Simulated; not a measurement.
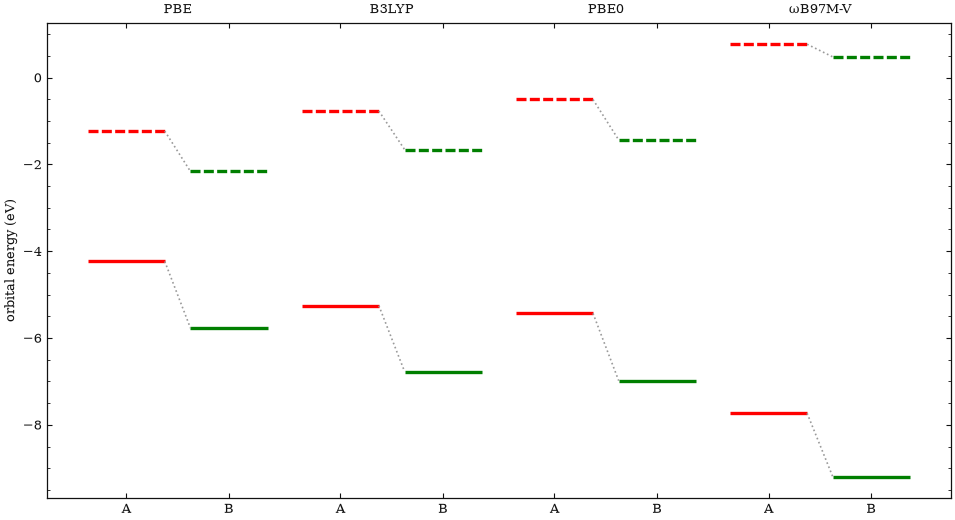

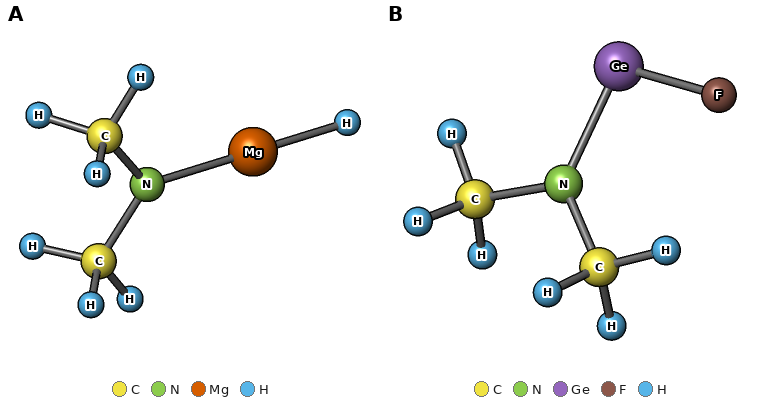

One change: A, C₂H₇MgN (SMILES C[N](C)[MgH]), becomes B, C₂H₆FGeN (SMILES C[N](C)[Ge][F]). MgH on N is replaced by GeF (bound through Ge). HOMO (solid) and LUMO (dashed) computed in def2-TZVPP at PBE0-D4/def2-TZVP geometries, both minima by their frequencies, gas phase. Empty levels above zero depend strongly on the basis.

Q: What does the change do to HOMO and LUMO?

A: PBE: the HOMO falls by 1.54 eV, the LUMO falls by 0.93 eV, and the separation goes from 3.00 to 3.61 eV. B3LYP: the HOMO falls by 1.52 eV, the LUMO falls by 0.89 eV, and the separation goes from 4.48 to 5.11 eV. PBE0: the HOMO falls by 1.55 eV, the LUMO falls by 0.93 eV, and the separation goes from 4.93 to 5.55 eV. ωB97M-V: the HOMO falls by 1.47 eV, the LUMO falls by 0.29 eV, and the separation goes from 8.50 to 9.67 eV.

Q: Do the functionals agree on the effect?

A: They agree on the direction for both levels; the HOMO shift lies between −1.55 and −1.47 eV and the LUMO shift between −0.93 and −0.29 eV, while the separations themselves differ by up to 6.1 eV between functionals.

Known limits of this run: one conformer of each flexible molecule.
